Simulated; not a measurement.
**C₃H₈BN: density, localisation and related maps**

The calculation's input:

```
crystal:
  periodic: [false, false, false]
  atoms:
    - {symbol: B, position_ang: [-1.209406, -1.782467, 1.052273]}
    - {symbol: C, position_ang: [0.046407, 1.556155, 0.433005]}
    - {symbol: H, position_ang: [-2.328015, -2.020865, 0.691235]}
    - {symbol: H, position_ang: [-0.678354, -2.411425, 1.924577]}
    - {symbol: N, position_ang: [-0.527992, -0.777521, 0.459186]}
    - {symbol: C, position_ang: [0.100918, 0.149227, -0.088105]}
    - {symbol: C, position_ang: [0.952561, -0.083494, -1.302402]}
    - {symbol: H, position_ang: [-0.603552, 1.622589, 1.303160]}
    - {symbol: H, position_ang: [-0.318527, 2.233452, -0.344827]}
    - {symbol: H, position_ang: [1.050232, 1.896403, 0.704509]}
    - {symbol: H, position_ang: [1.984987, 0.218840, -1.103269]}
    - {symbol: H, position_ang: [0.597173, 0.530670, -2.135222]}
    - {symbol: H, position_ang: [0.933669, -1.131564, -1.594319]}
basis:
  gaussian: {orbitals: def2-TZVPP}
hamiltonian: {xc: pbe0, dispersion: d4}
output: {orbitals: {seedname: orbitals}}
```

Launched as:

```sh
dft run in.yaml --threads 4 --pin off --events-out ev --progress --plain --max-ram 9574MiB
```

The product side of a reaction path; geometry: PBE0-D4/def2-TZVP.

Theory: RKS PBE0-D4/def2-TZVPP.

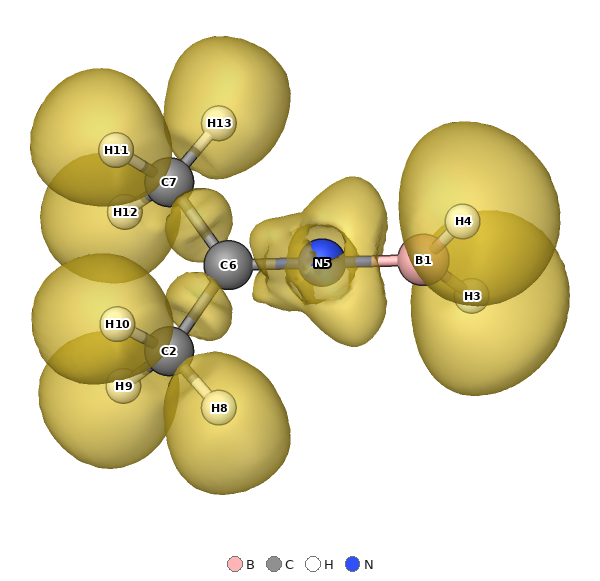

Figure 1. Isosurface of the electron localisation function at 0.75 (yellow), seen at a tilt. Only the valence region is drawn (cores and ρ < 0.01 e/Å³ removed).

Describe the localisation domains.

The ELF exceeds this value in two regions between bonded C–C atoms (shared pairs), eight regions around hydrogen nuclei and one region on N in which the atom's valence shell and bonds are merged. Along the contacts the grid gives the following. C–N (1.25 Å): the ELF peaks at about 0.90 between the atoms: a multiple bond. B–N (1.35 Å): the ELF peaks at about 0.90 between the atoms: a short, strongly polar bond.

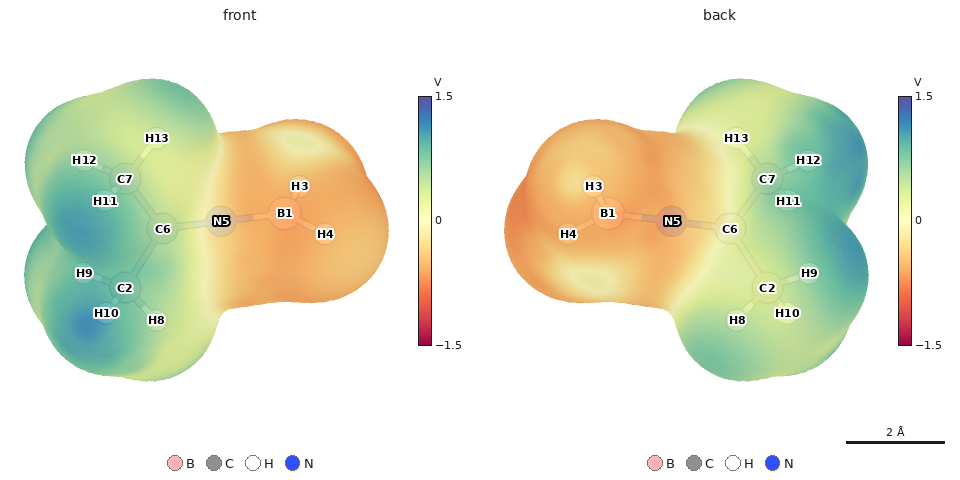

Figure 2. The molecular electrostatic potential painted on the density surface at 0.002 e/bohr³, seen from the front and from behind; the colour scale runs from red (negative) to blue (positive).

Describe the electrostatic potential map.

The most negative region (about −0.8 V) lies over H3, the most positive (about +1.1 V) over H9, H10, H11 and H12.

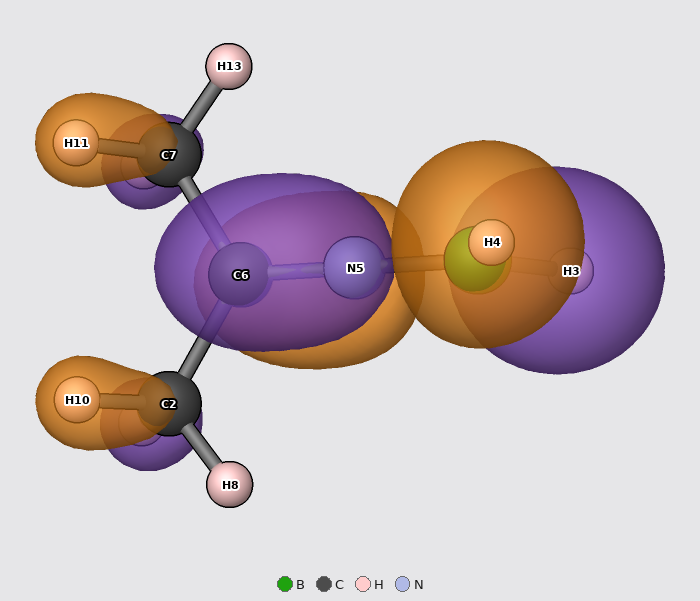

Figure 3. The HOMO−1 at ±0.1 Å⁻³ᐟ² (orange and purple are the two phases), seen at a tilt.

Describe this orbital and give its energy.

It lies mainly on B1 (about 20 %), N5 (about 20 %), C6 (about 15 %), H3 (about 15 %) and H4 (about 15 %). Its energy is −7.82 eV.

Cost: the PBE0-D4/def2-TZVPP run behind this (13 atoms in its input) took 2 s on 4 threads of Arm Neoverse V2. The host was shared, and the program was a development build.
